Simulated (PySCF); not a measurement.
**CHClF2O (SMILES OC(F)(F)Cl): levels of theory compared**

Aim: a comparison of 5 runs (HF/3-21G, HF/def2-SVP, PBE0/def2-SVP, B3LYP/6-31G*, B3LYP/pcseg-2) of CHClF2O. Input form: a Python script.

Program for the calculation: PySCF 2.14.0.

## 1. The molecule

CHClF2O has 6 atoms, charge 0, and is taken as a singlet. As SMILES, `OC(F)(F)Cl`. The coordinates come from a PBE0-D4/def2-TZVP relaxation. This is one conformer, not always the lowest.

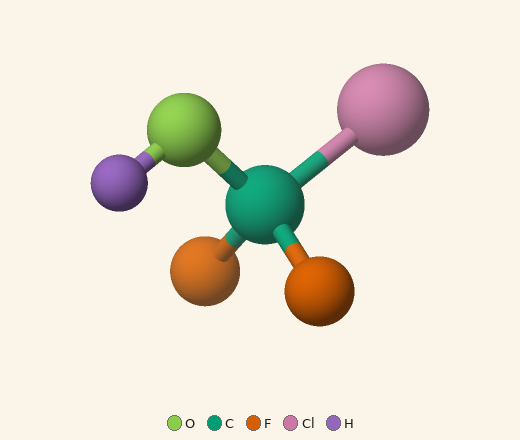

The structure, seen from a chosen angle (oxygen green, carbon teal, fluorine orange, chlorine pink, hydrogen purple).

## 2. Energy and forces at HF/3-21G (run 1)

Contents of start.xyz:

```xyz
6
CHClF2O
O      0.108700     0.330700     1.041300
C      0.025500     0.014400    -0.260600
F     -1.234500    -0.290400    -0.615400
F      0.761100    -1.071500    -0.553600
Cl     0.588100     1.375700    -1.215700
H     -0.206800    -0.422900     1.557800
```

Contents of input.py:

```python
# OC(F)(F)Cl
import pyscf.grad
from pyscf import gto, scf

mol = gto.M(
    atom='start.xyz',
    basis='3-21g',
    spin=0,
    max_memory=1860,
    verbose=4,
)

calc0 = scf.RHF(mol)
calc0.conv_tol = 1e-10
calc0.kernel()
if not calc0.converged:
    calc0 = calc0.newton().run(calc0.mo_coeff, calc0.mo_occ)

etot = calc0.e_tot
print('E(%s) = %.9f' % ('HF', etot))
grad = calc0.Gradients().kernel()
dip = calc0.dip_moment()
pop, q = calc0.mulliken_pop()
```

The run is started by

```bash
$ OMP_NUM_THREADS=1 python input.py
```

The log of the run:

```text
PySCF version 2.14.0

[... 62 lines left out ...]
converged SCF energy = -767.767842209092
[... 13 lines left out ...]
Dipole moment(X, Y, Z, Debye): -0.54824, -1.24185,  1.69557
[... 58 lines left out ...]
charge of    5H =      0.42508
```

Run time: 1.7 s. Hardware: 1 thread of Intel Xeon at 2.70GHz, shared host; peak memory 0.12 GiB.

## 3. Energy and forces at HF/def2-SVP (run 2)

Contents of input.py:

```python
from pyscf import gto, scf

mol = gto.M(
    atom='''
O        0.108700       0.330700       1.041300
C        0.025500       0.014400      -0.260600
F       -1.234500      -0.290400      -0.615400
F        0.761100      -1.071500      -0.553600
Cl       0.588100       1.375700      -1.215700
H       -0.206800      -0.422900       1.557800
''',
    basis='def2-svp',
    max_memory=1860,
    verbose=3,
)

calc0 = scf.RHF(mol)
calc0.conv_tol = 1e-10
calc0.kernel()
if not calc0.converged:
    calc0 = calc0.newton().run(calc0.mo_coeff, calc0.mo_occ)

e_final = calc0.e_tot
print(f'total energy: {e_final:.8f} hartree')
grad = calc0.nuc_grad_method().kernel()
dip = calc0.dip_moment()
pop, q = calc0.mulliken_pop()
```

The run is started by

```bash
$ OMP_NUM_THREADS=1 python input.py
```

The log of the run:

```text
converged SCF energy = -771.296160686921
total energy: -771.29616069 hartree
[... 9 lines left out ...]
Dipole moment(X, Y, Z, Debye): -0.36670, -0.79508,  1.52621
[... 86 lines left out ...]
charge of    5H =      0.22512
```

Wall time 7.8 s (1 thread of Intel Xeon at 2.70GHz, shared host); peak memory 0.15 GiB.

Runs 3 to 4 aren't shown in full; the table further down has their settings and results.

## 4. Energy and forces at B3LYP/pcseg-2 (run 5)

Contents of input.py:

```python
import pyscf.grad
from pyscf import gto, dft

mol = gto.M(
    atom=[
    ('O', (0.108700, 0.330700, 1.041300)),
    ('C', (0.025500, 0.014400, -0.260600)),
    ('F', (-1.234500, -0.290400, -0.615400)),
    ('F', (0.761100, -1.071500, -0.553600)),
    ('Cl', (0.588100, 1.375700, -1.215700)),
    ('H', (-0.206800, -0.422900, 1.557800)),
],
    max_memory=1860,
    spin=0,
    charge=0,
    basis='pcseg-2',
    verbose=3,
)

mf = dft.RKS(mol)
mf.xc = 'b3lyp'
mf.grids.level = 5
mf.conv_tol = 1e-10
mf.kernel()
if not mf.converged:
    mf = mf.newton().run(mf.mo_coeff, mf.mo_occ)

energy = mf.e_tot
print('Final energy', energy)
grad = mf.Gradients().kernel()
mf.analyze()
```

The run is started by

```bash
$ OMP_NUM_THREADS=1 python input.py
```

The log of the run:

```text
converged SCF energy = -773.993976956887
[... 18 lines left out ...]
MO #8   energy= -7.23573607817773  occ= 2
[... 19 lines left out ...]
MO #28  energy= 0.10302654430697   occ= 0
[... 19 lines left out ...]
MO #48  energy= 0.585124346952829  occ= 0
[... 19 lines left out ...]
MO #68  energy= 1.65902706356354   occ= 0
[... 19 lines left out ...]
MO #88  energy= 2.29025601719788   occ= 0
[... 19 lines left out ...]
MO #108 energy= 3.56247011468682   occ= 0
[... 19 lines left out ...]
MO #128 energy= 4.4027363039116    occ= 0
[... 19 lines left out ...]
MO #148 energy= 5.94023713615699   occ= 0
[... 19 lines left out ...]
MO #168 energy= 32.9923194461998   occ= 0
[... 7 lines left out ...]
Dipole moment(X, Y, Z, Debye): -0.35183, -0.76736,  1.41932
```

Run time: 2 min. Hardware: 1 thread of Intel Xeon at 2.70GHz, shared host; peak memory 2.2 GiB.

## 5. All runs side by side

| run | level | integration grid | Cartesian functions | energy (Eh) | dipole moment (D) | HOMO energy (eV) | LUMO energy (eV) | wall time |
| --- | --- | --- | --- | --- | --- | --- | --- | --- |
| 1 | HF/3-21G | – | no | -767.767842 | 2.17 | -13.39 | 4.91 | 1.7 s |
| 2 | HF/def2-SVP | – | no | -771.296161 | 1.76 | -13.22 | 4.46 | 7.8 s |
| 3 | PBE0/def2-SVP | 5 | no | -772.978416 | 1.80 | -9.39 | 0.94 | 23 s |
| 4 | B3LYP/6-31G* (Cartesian functions) | 5 | yes | -773.797936 | 1.91 | -9.02 | 0.34 | 25 s |
| 5 | B3LYP/pcseg-2 | 5 | no | -773.993977 | 1.65 | -9.38 | -0.35 | 2 min |

## 6. What came out

| quantity | value |
| --- | --- |
| run 5: total energy | -773.99398 Eh |
| run 5: dipole moment | 1.65 D |
| run 5: HOMO energy | -9.38 eV |
| run 5: LUMO energy | -0.35 eV |
| run 5: HOMO–LUMO gap | 9.03 eV |
| run 5: largest force on an atom | 0.493 eV/Å |

**Reading.** The dipole moment (its size) runs from 1.65 D (B3LYP/pcseg-2) to 2.17 D (HF/3-21G). The two ends differ in method and basis. The HOMO–LUMO gap runs from 9.03 eV (B3LYP/pcseg-2) to 18.31 eV (HF/3-21G). Totals of different functionals can't be ranked against each other. All runs together took 3 min, the longest 2 min.
